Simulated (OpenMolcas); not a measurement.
# Excited-state calculation of SiH3OF (part 1 of 3)

The run: excited-state calculation of SiH3OF, SMILES O[SiH2]F. Method and program: CASSCF/6-31G* (OpenMolcas 26.06).

The geometry comes from this level: PBE0-D4/def2-TZVP.

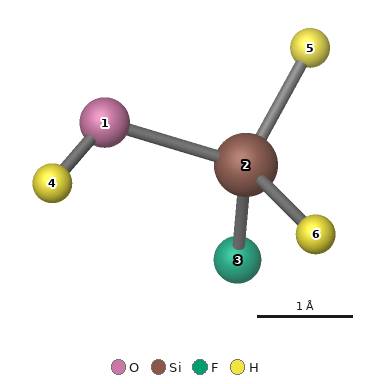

The input geometry (ball-and-stick view, seen at a tilt; atoms are numbered from 1 in the order of the input). Bond lengths as drawn: F–Si 1.60 Å, H–O 0.96 Å, H–Si 1.47 to 1.48 Å and O–Si 1.63 Å.

The input:
```
&gateway
coord
6
bohr
O     -1.61288125    -0.39533071    -1.74629591
Si     0.71488339    -0.01757445     0.23413707
F      0.34166248    -1.74383927     2.67925370
H     -3.23936852     0.28383686    -1.33339075
H      3.01524700    -0.86643943    -1.08810430
H      0.86001436     2.61840452     1.16709485
basis
6-31G*
group
NoSym
&seward
&rasscf
fileorb
$CurrDir/step1.ScfOrb
spin
1
nactel
6 0 0
inactive
14
ras2
5
ciroot
3 3 1
orblisting
Few
```

Command:
```bash
export MOLCAS_MEM=1860
pymolcas step2.input > step2.log
```

Output:
```
--- Start Module: gateway ---

                                              &GATEWAY

                       available to each process: 1.9 GB of memory, 1 thread

++    Symmetry information:
      ---------------------

                    Character Table for C1

                             E
                    a        1  x, y, xy, Rz, z, xz, Ry, yz, Rx, I
--

++    Basis set information:
      ----------------------

      Basis set label: O.6-31G**....

      Electronic valence basis set:
      ------------------
      Associated Effective Charge   8.000000 au
      Associated Actual Charge      8.000000 au
      Nuclear Model: Point charge

      Shell  nPrim  nBasis  Cartesian Spherical Contaminant
         s      10       3        X
         p       4       2        X
         d       1       1        X

      Basis set label: SI.6-31G**....

      Electronic valence basis set:
      ------------------
      Associated Effective Charge  14.000000 au
      Associated Actual Charge     14.000000 au
      Nuclear Model: Point charge

      Shell  nPrim  nBasis  Cartesian Spherical Contaminant
         s      16       4        X
         p      10       3        X
         d       1       1        X

      Basis set label: F.6-31G**....

      Electronic valence basis set:
      ------------------
      Associated Effective Charge   9.000000 au
      Associated Actual Charge      9.000000 au
      Nuclear Model: Point charge

      Shell  nPrim  nBasis  Cartesian Spherical Contaminant
         s      10       3        X
         p       4       2        X
         d       1       1        X

      Basis set label: H.6-31G....

      Electronic valence basis set:
      ------------------
      Associated Effective Charge   1.000000 au
      Associated Actual Charge      1.000000 au
      Nuclear Model: Point charge

      Shell  nPrim  nBasis  Cartesian Spherical Contaminant
         s       4       2        X
--

++    Molecular structure info:
      -------------------------

                    ************************************************
                    **** Cartesian Coordinates / bohr, angstrom ****
                    ************************************************

     Center  Label                x              y              z                     x              y              z
        1      O1              -1.612881      -0.395331      -1.746296             -0.853500      -0.209200      -0.924100
        2      SI2              0.714883      -0.017574       0.234137              0.378300      -0.009300       0.123900
        3      F3               0.341662      -1.743839       2.679254              0.180800      -0.922800       1.417800
        4      H4              -3.239369       0.283837      -1.333391             -1.714200       0.150200      -0.705600
        5      H5               3.015247      -0.866439      -1.088104              1.595600      -0.458500      -0.575800
        6      H6               0.860014       2.618405       1.167095              0.455100       1.385600       0.617600

                    ***************************************
                    *    InterNuclear Distances / bohr    *
                    ***************************************

               1 O1            2 SI2           3 F3            4 H4            5 H5            6 H6
    1 O1       0.000000
    2 SI2      3.079497        0.000000
    3 F3       5.022371        3.016269        0.000000
    4 H4       1.810309        4.264282        5.747745        0.000000
    5 H5       4.698375        2.785779        4.702220        6.364237        0.000000
    6 H6       4.866791        2.799975        4.645910        5.339248        4.677081        0.000000

                    *******************************************
                    *    InterNuclear Distances / angstrom    *
                    *******************************************

               1 O1            2 SI2           3 F3            4 H4            5 H5            6 H6
    1 O1       0.000000
    2 SI2      1.629600        0.000000
    3 F3       2.657724        1.596141        0.000000
    4 H4       0.957974        2.256561        3.041576        0.000000
    5 H5       2.486273        1.474171        2.488308        3.367809        0.000000
    6 H6       2.575395        1.481683        2.458510        2.825409        2.475005        0.000000

                    **************************************
                    *    Valence Bond Angles / degree    *
                    **************************************
                          Atom centers                 Phi
                      5 H5       2 SI2      6 H6       113.72
--

            Nuclear Potential Energy            119.52842985 au

--- Stop Module: gateway /rc=_RC_ALL_IS_WELL_ ---

--- Start Module: seward ---

                                              &SEWARD

                       available to each process: 1.9 GB of memory, 1 thread

               SEWARD will generate:
                  Multipole Moment integrals up to order  2
                  Kinetic Energy integrals
                  Nuclear Attraction integrals (point charge)
                  One-Electron Hamiltonian integrals
                  Velocity integrals
                  Orbital angular momentum around (  0.0202  -0.5742   0.4282 )
                  Velocity quadrupole around (  0.0202  -0.5742   0.4282 )
                  Two-Electron Repulsion integrals

                   Integrals are discarded if absolute value <: 1.00E-14
                   Integral cutoff threshold is set to       <: 1.00E-16

            Nuclear Potential Energy            119.52842985 au

      Basis set specifications :
      Symmetry species         a
      Basis functions           55

--- Stop Module: seward /rc=_RC_ALL_IS_WELL_ ---
--- Module seward spent 1 second ---

--- Start Module: rasscf ---

                                              &RASSCF

                       available to each process: 1.9 GB of memory, 1 thread

      Header of the ONEINT file:
      --------------------------

      OrdInt status: non-squared

      Cartesian coordinates in angstrom:
      -----------------------------------------------------
      No.  Label        X            Y            Z
      -----------------------------------------------------
       1   O1        -0.85350000  -0.20920000  -0.92410000
       2   SI2        0.37830000  -0.00930000   0.12390000
       3   F3         0.18080000  -0.92280000   1.41780000
       4   H4        -1.71420000   0.15020000  -0.70560000
       5   H5         1.59560000  -0.45850000  -0.57580000
       6   H6         0.45510000   1.38560000   0.61760000
      -----------------------------------------------------
      Nuclear repulsion energy =  119.52842985

++    Wave function specifications:
      -----------------------------

      Number of closed shell electrons          28
      Number of electrons in active shells       6
      Max number of holes in RAS1 space          0
      Max nr of electrons in RAS3 space          0
      Number of inactive orbitals               14
      Number of active orbitals                  5
      Number of secondary orbitals              36
      Spin quantum number                      0.0
      State symmetry                             1
--

++    Orbital specifications:
      -----------------------

      Symmetry species                           1
                                                 a
      Frozen orbitals                            0
      Inactive orbitals                         14
      Active orbitals                            5
      RAS1 orbitals                              0
      RAS2 orbitals                              5
      RAS3 orbitals                              0
      Secondary orbitals                        36
      Deleted orbitals                           0
      Number of basis functions                 55
--

++    CI expansion specifications:
      ----------------------------

      Number of CSFs                            50
      Number of spin combinations               55
      Number of determinants                   100
      Number of root(s) required                 3
      Root chosen for geometry opt.              3
      CI roots used                              1     2     3
      weights                                0.333 0.333 0.333
      highest root included in the CI            3
      max. size of the explicit Hamiltonian     50
--

++    Optimization specifications:
      ----------------------------

      RASSCF algorithm: Conventional
      Maximum number of macro iterations       200
      Maximum number of SX iterations          100
      Threshold for RASSCF energy            1.000E-08
      Threshold for max MO rotation          1.000E-01
      Threshold for max BLB element          1.000E-04
      Level shift parameter                  5.000E-01
      Make Quasi-Newton update
--

      The MO-coefficients are taken from the file:
      step1.ScfOrb
      Title: SCF orbitals

      Total molecular charge    0.00

      ************************************************************************************************************************
      *                                            Wave function control section                                             *
      ************************************************************************************************************************

                                         RASSCF iterations: Energy and convergence statistics
                                         ----------------------------------------------------
```

The OpenMolcas run behind this (6 atoms in its input) needed 7.8 s of wall time on one thread of Intel Xeon Platinum 8259CL (Skylake/Cascade Lake). The host was shared with other jobs.
